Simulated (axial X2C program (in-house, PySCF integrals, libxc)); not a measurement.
# Relativistic diatomic calculation, with input and output: CuS⁻

- system: CuS⁻. The reference is closed-shell CuS⁻; the roots are vertical excitation energies. The distance is the PBE0 minimum at charge −1.
- method: EOM-EE-CCSD, two-component X2C with atomic mean-field Coulomb and Gaunt terms, Cu dyall-acv3z, S dyall-av3z (cores contracted) (axial X2C program (in-house, PySCF integrals, libxc))

**The input**
```
{"zs": [29, 16], "q": -1, "bas": ["dyall-acv3z", "dyall-av3z"], "r0": 2.09, "eom": "ee", "thr": -2.0, "nmax": 88}
```

The line is the task of a batch: nuclear charges, charge, bases, a first guess of the distance and further settings. This report covers the levels named above. The log is that of the reference distance 2.038 Å.

Hardware: 1 thread of Arm Neoverse V2, 112 GiB of memory available, shared host.

The run was one of a batch that the task file lists, launched with:
```bash
python <driver script> task.json out
```

**The program's output**
```
two-component X2C + atomic mean field  HF
basis functions 183  fitting functions 967  grid points 5080
iter        total energy     max residual
   1      -2046.102402121     3.59e+00
   2      -2051.214811354     7.85e-02
   3      -2051.145179364     1.28e-01
   4      -2051.305793048     6.31e-03
   5      -2051.307617381     2.62e-03
   6      -2051.307931182     6.85e-04
   7      -2051.307970314     4.25e-04
   8      -2051.307990517     2.60e-04
   9      -2051.307998601     1.11e-04
  10      -2051.308000104     2.86e-05
  11      -2051.308000158     7.04e-06
  12      -2051.308000166     4.93e-06
  13      -2051.308000169     3.46e-06
  14      -2051.308000170     1.97e-06
converged
one-electron -3108.40986495  Coulomb 1029.02136851  exact exchange -91.83036476  xc functional 0.00000000  nuclear repulsion 120.47999307  atomic mean-field constant -0.56913204
correlated 18  virtual 278  natural virtual 84  E(MP2) -0.781297325  MP2 remainder -0.168534355
iter   CCSD correlation   residual
   1     -0.501016901   3.26e-01
   2     -0.537571163   2.54e-01
   3     -0.544757053   6.49e-02
   4     -0.546174964   3.63e-02
   5     -0.546045057   2.22e-02
   6     -0.546238845   1.45e-02
   7     -0.546527465   1.05e-02
   8     -0.546492965   6.86e-03
   9     -0.546381578   4.16e-03
  10     -0.546580200   2.63e-03
  11     -0.546555162   1.70e-03
  12     -0.546544441   8.95e-04
  13     -0.546558743   6.42e-04
  14     -0.546562235   4.84e-04
  15     -0.546561902   3.95e-04
  16     -0.546566930   3.33e-04
  17     -0.546567736   2.71e-04
  18     -0.546565790   2.10e-04
  19     -0.546568456   1.58e-04
  20     -0.546566986   1.09e-04
  21     -0.546564960   8.00e-05
  22     -0.546565937   5.17e-05
  23     -0.546566040   3.40e-05
  24     -0.546565751   2.63e-05
  25     -0.546566283   1.81e-05
  26     -0.546566634   1.28e-05
  27     -0.546566594   9.72e-06
  28     -0.546566741   7.21e-06
  29     -0.546566859   5.81e-06
  30     -0.546566799   4.95e-06
  31     -0.546566806   4.30e-06
(T) -0.02004558973697054  T1 0.0676  D1 0.1714  max T2 0.056
EOM-EE-CCSD roots
2*Omega      energy/Eh   energy/eV  one-particle weight
    0       0.03218841      0.8759      0.921
    0       0.03224265      0.8774      0.921
    0       0.05684007      1.5467      0.944
    0       0.07464241      2.0311      0.920  not converged
    0       0.07718722      2.1004      0.921  not converged
    2       0.03109893      0.8462      0.922
    2       0.04073959      1.1086      0.911
    2       0.05685385      1.5471      0.944
    2       0.07723419      2.1016      0.921
    4       0.03019917      0.8218      0.922
    4       0.07793269      2.1207      0.919  not converged
    4       0.07797914      2.1219      0.920  not converged
    6       0.07764169      2.1127      0.921
```

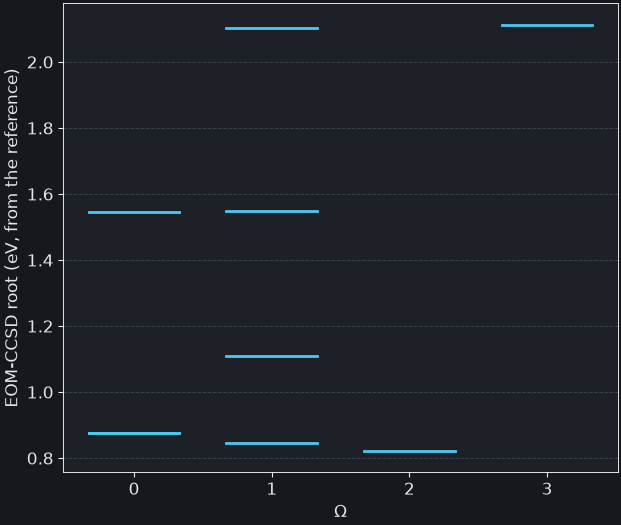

Fig. 1: EOM-CCSD roots by Ω at 2.04 Å. The lowest has Ω = 2 and lies at 0.822 eV, with one-particle weight 0.92.

**Key numbers**

```tsv
quantity	value
outcome	converged
HF energy of the reference CuS⁻	−2051.30800 hartree
MP2 energy of the reference CuS⁻	−2052.08930 hartree
CCSD energy of the reference CuS⁻ (with the MP2 share of the virtual spinors left out of the coupled-cluster step)	−2052.02310 hartree
CCSD(T) energy of the reference CuS⁻	−2052.04315 hartree
T1 diagnostic (spinor form; for a closed shell √2 times the usual value)	0.068
wall time	2.1 min
peak memory	1.1 GiB
```

**Remarks**

Limits: some roots did not converge.
